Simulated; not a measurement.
Single-point calculation of C2H3

C2H3, multiplicity 2, computed with B3LYP/def2-TZVP, UKS.

The geometry was optimised with B3LYP/def2-SVP.

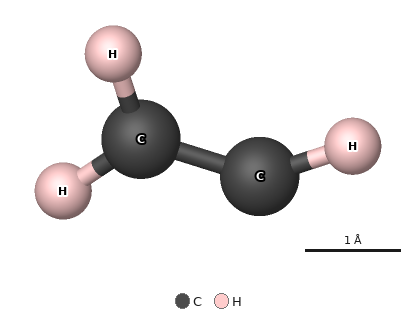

Figure 1. The input geometry (ball-and-stick view, seen at a tilt). Bond lengths as drawn: C–C 1.31 Å and C–H 1.09 to 1.10 Å.

Key numbers

| quantity | value |
| --- | --- |
| outcome | converged |
| total energy | −77.936760 hartree |
| basis functions | 80 |
| ⟨S²⟩ | 0.760 |
| SCF solution under orbital rotations | stable |
| hardware | 1 thread of Arm Neoverse V2, 24 GiB of memory available, shared host |
| wall time | 1.1 s |
| peak memory | 0.11 GiB |

Input file
```yaml
crystal:
  periodic: [false, false, false]
  atoms:
    - {symbol: C, position_ang: [0.402256, 0.224756, 0.447401]}
    - {symbol: C, position_ang: [0.465544, -1.085464, 0.471237]}
    - {symbol: H, position_ang: [0.840058, 1.071294, 0.978125]}
    - {symbol: H, position_ang: [-0.116953, -1.712978, -0.216684]}
    - {symbol: H, position_ang: [1.109595, -1.625208, 1.186322]}
basis:
  gaussian: {orbitals: def2-TZVP}
magnetization: {spin_polarized: true, initial_magnetization: 1}
hamiltonian: {xc: {name: B3LYP}}
```

Launch command:
```bash
dft run run.yaml --threads 1 --pin off --max-ram 3480MiB --events-out events.jsonl --progress --plain --runs-dir runs
```

Output
```
Functional definition: B3LYP
  name "B3LYP"
  parameter a0 = 0.2
  parameter ax = 0.72
  parameter ac = 0.81
  exchange = (1 - a0 - ax)*slater_x + ax*b88_x + a0*exact_x
  correlation = (1 - ac)*vwn_rpa_c + ac*lyp_c
492 factors; their error is unknown
mean field evaluation 1: about -2115.9381 eV, gradient 3.1e1 eV
mean field evaluation 2: about -2114.2852 eV, gradient 3.5e1 eV
mean field evaluation 4: about -2120.7118 eV, gradient 3.5e0 eV
mean field evaluation 8: about -2120.7738 eV, gradient 1.1e-1 eV
mean field evaluation 16: about -2120.7671 eV, gradient 4.5e-5 eV
mean field -2120.76708157 eV, -77.9367527402 hartree, gradient 6.3e-5 eV, S^2 0.759870; 0 other end points of the search recorded, 0 dependent functions left out
reference -2120.76727861 eV, -77.9367599812 hartree; 8, 7 occupied and 72, 73 virtual orbitals, 492 factors
Total energy: -2120.76727861 eV, -77.9367599812 hartree
```
